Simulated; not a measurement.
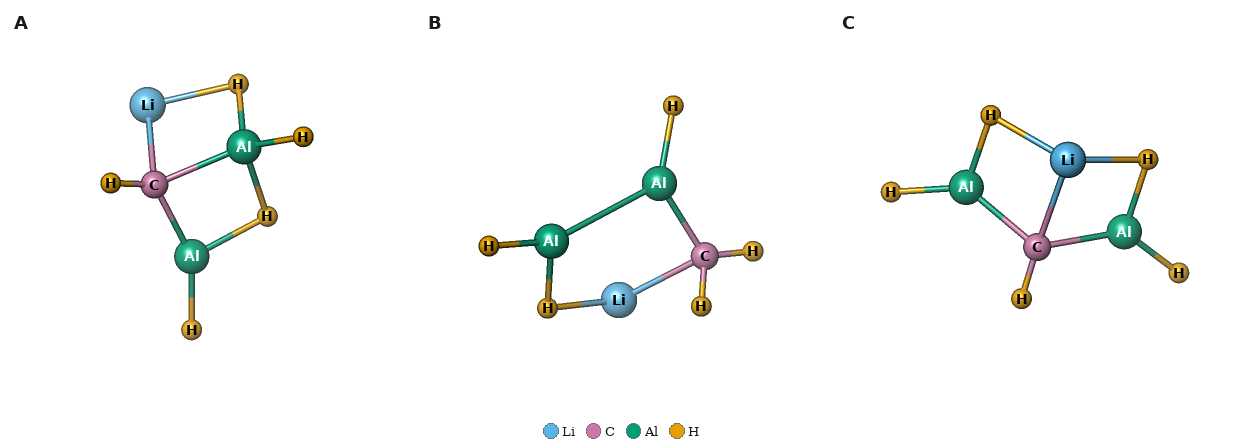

3 stationary structures of one formula. Geometries: PBE0-D4/def2-TZVP. Electronic energies: ωB97M-V/def2-TZVPP, without zero-point energy. No frequency run is at hand to confirm each as a minimum. Each is one conformer, not always the lowest.

> Rank them by energy, lowest first.

C is lowest; A lies 3.8 kcal/mol above it, B lies 20.4 kcal/mol above it.

Run times: 3 timed runs behind this (wB97M-V/def2-TZVPP; inputs of 9 atoms) took 11 to 13 s of wall time each, on 2 threads of Arm Neoverse V2. The hosts were shared, and the program was a development build.
